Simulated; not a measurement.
A series of calculations on Al2NH7O

## 1. Relaxation

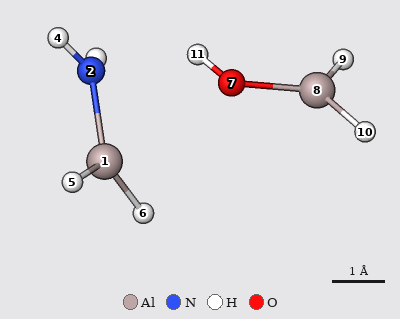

Starting structure of Al2NH7O. A ball-and-stick model, seen at a tilt.

The run was meant to prepare an end point of a later path (reaction) calculation, from a guessed geometry; whether the relaxed structure still is that end point isn't judged here.

Method: RHF/6-31G*.

The input:
```yaml
crystal:
  periodic: [false, false, false]
  atoms:
    - { symbol: Al, position_ang: [0.363817, -0.228909, 0.130823] }
    - { symbol: "N", position_ang: [0.01718, -0.392587, 1.963977] }
    - { symbol: H, position_ang: [-0.796055, -0.856935, 2.313304] }
    - { symbol: H, position_ang: [0.754957, -0.442816, 2.63892] }
    - { symbol: H, position_ang: [1.842634, 0.072396, -0.333048] }
    - { symbol: H, position_ang: [-0.855015, -0.507389, -0.842195] }
    - { symbol: O, position_ang: [-0.617976, 2.430028, 1.02068] }
    - { symbol: Al, position_ang: [-1.986587, 3.367418, 0.626344] }
    - { symbol: H, position_ang: [-3.385386, 3.03309, 1.299088] }
    - { symbol: H, position_ang: [-1.781808, 4.486301, -0.469427] }
    - { symbol: H, position_ang: [-0.580862, 1.776605, 1.743735] }
basis:
  gaussian: { orbitals: "6-31G*" }
hamiltonian:
  xc: hf
relax:
  f_tol: 0.03
  max_steps: 50
```

Launched with:
```bash
dft run input.yaml --threads 1 --pin off --max-ram 2048MiB --backend cpu --events-out ev --progress --plain --runs-dir out
```

**What does the optimiser find from here?**

The atom that moves furthest after the best rigid fit is H6 (1.58 Å). Largest moves by element: H 1.58 Å, Al 1.01 Å, O 0.43 Å, N 0.26 Å. Some distances before and after: H6–Al8 4.295 → 1.734 Å, Al1–Al8 4.325 → 2.765 Å, Al1–O7 2.971 → 1.848 Å, Al1–H6 1.584 → 1.785 Å. New bonds form, among them: Al1–O7 (2.97 → 1.85 Å), H6–Al8 (4.30 → 1.73 Å). Bond angles that change, for instance: H5–Al1–H6 125.0° → 108.5°, O7–Al8–H9 119.6° → 111.2°, Al8–O7–H11 124.8° → 131.2°. After 25 accepted moves (27 points after the start) the energy has fallen by 1.411 eV. The largest force component goes from 1.5 to 0.011 eV/Å. The line search rejected the trial steps at points 20, 22 of the run, counted from 0. Cost: 51 s on 1 thread of Arm Neoverse V1 (shared host), peak memory 0.15 GiB.

The structure at the end:

```xyz
11

Al    0.1678    0.6061    0.6584
N    -0.0815   -0.6242    1.9201
H    -0.8439   -0.6672    2.5633
H     0.4475   -1.4701    1.9635
H     1.4210    0.5163   -0.2946
H    -1.2791    0.9267   -0.3364
O    -0.2695    2.3069    1.2350
Al   -1.8106    2.4845    0.2099
H    -3.1117    2.3393    1.1018
H    -1.6811    3.5572   -0.9440
H     0.0161    2.7618    2.0152
```

After the run, drawn alike:

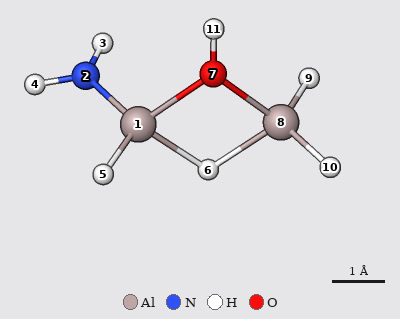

Limits of the set-up: the start holds two separate molecules, 2.3 Å apart at their closest, whose relative position is a soft coordinate and is computed without a dispersion correction; Hartree-Fock leaves out electron correlation.

## 2. Relaxation

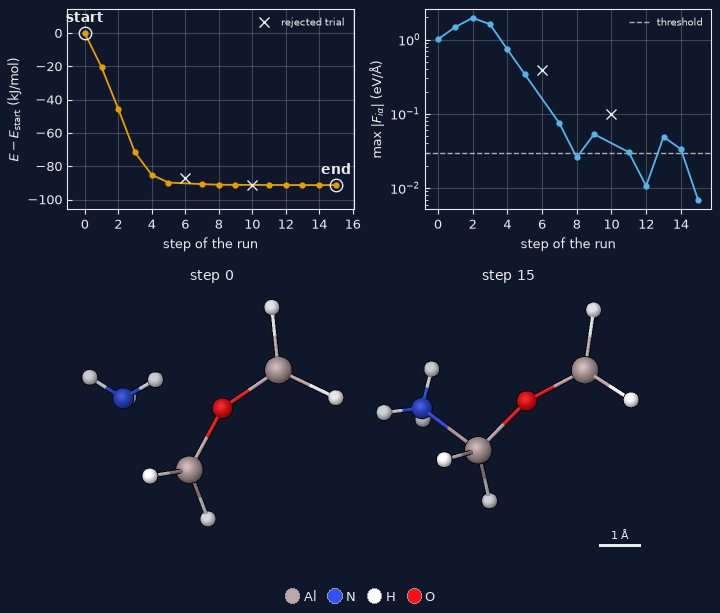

First and last geometry of a relaxation of Al₂NH₇O, with the history of the run. A ball-and-stick model, seen at a tilt.

The run was meant to prepare an end point of a later path (reaction) calculation, from a guessed geometry; whether the relaxed structure still is that end point isn't judged here.

Computed with RHF/6-31G* in the program. (no spin polarisation; force threshold 0.03 eV/Å; at most 50 steps)

Q: Did the run converge, and what did it change?

A: It converged. The largest move after the best rigid fit is that of an H atom, 0.97 Å. By element the largest moves are H 0.97 Å, Al 0.72 Å, N 0.39 Å, O 0.37 Å. Among the contacts that change: Al–N 3.103 → 2.089 Å, Al–O 1.748 → 1.723 Å, H–N 1.029 → 1.006 Å, Al–H 1.583 → 1.602 Å. New bonds form, among them: Al–N (3.10 → 2.09 Å). Among the angles between lasting bonds that change: Al–O–Al 152.0° → 159.8°, H–Al–H 123.1° → 118.2°, H–Al–H 122.0° → 119.8°. Among other motions, torsion angles change about Al–O by about 25°. After 13 accepted moves (15 points after the start) the energy has fallen by 91.4 kJ/mol. The largest force component goes from 1 to 0.0068 eV/Å. The line search rejected the trial steps at points 6, 10 of the run, counted from 0. The forces were under the threshold at step 8 (counted from 0), but the run went on from there. Cost: 29 s on 1 thread of Arm Neoverse V1, on a shared host, peak memory 0.14 GiB.

```csv
step,"E − E(0), kJ/mol","largest force component, eV/Å",note
0,0.00,1.0121,
1,-20.45,1.4785,
2,-45.55,1.9682,
3,-71.75,1.6144,
4,-85.17,0.7406,
5,-89.80,0.3441,
6,-87.13,0.3940,rejected
7,-90.76,0.0746,
8,-91.09,0.0259,
9,-91.20,0.0532,
10,-91.19,0.1009,rejected
11,-91.26,0.0304,
12,-91.31,0.0106,
13,-91.34,0.0490,
14,-91.35,0.0335,
15,-91.36,0.0068,
```

Limits of the set-up: the start holds two separate molecules, 2.2 Å apart at their closest, whose relative position is a soft coordinate and is computed without a dispersion correction; Hartree-Fock leaves out electron correlation.

## 3. Path

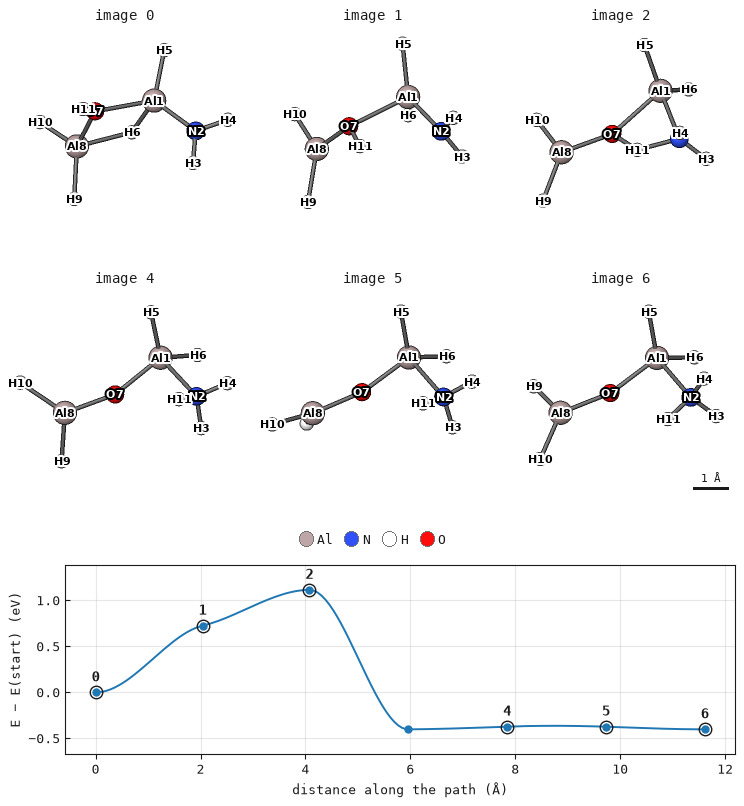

A nudged-elastic-band calculation for Al₂NH₇O. Images are numbered from 0 (start) to 6 (end). The picture is a ball-and-stick view, seen at a tilt.

Method: RHF/6-31G*. Run with 5 movable images; climbing image; force threshold 0.05 eV/Å; iteration limit 60; starting path through a guess of the saddle point.

### Describe the mechanism and the energy profile.

The highest point, image 2, lies 1.12 eV above the start and 1.52 eV above the end; the end is at −0.40 eV relative to the start. The path has more than one stage, and so few images may leave a stage unresolved. Breaking: H6–Al8 (1.73 → 4.18 at the top → 4.25 Å), O7–H11 (0.95 → 1.14 at the top → 2.75 Å). Forming: N2–H11 (3.39 → 1.39 at the top → 1.01 Å). The band converged in 48 iterations. The largest component of the band force went from 12 to 0.032 eV/Å. The climbing image converged on the top of the path. Its vibrational analysis gives one imaginary mode (1512i cm⁻¹), as a transition state must have.

Limits of the set-up: Hartree-Fock leaves out electron correlation.

The run took 6.3 min on 1 thread of Arm Neoverse V1, on a shared host, peak memory 0.15 GiB.
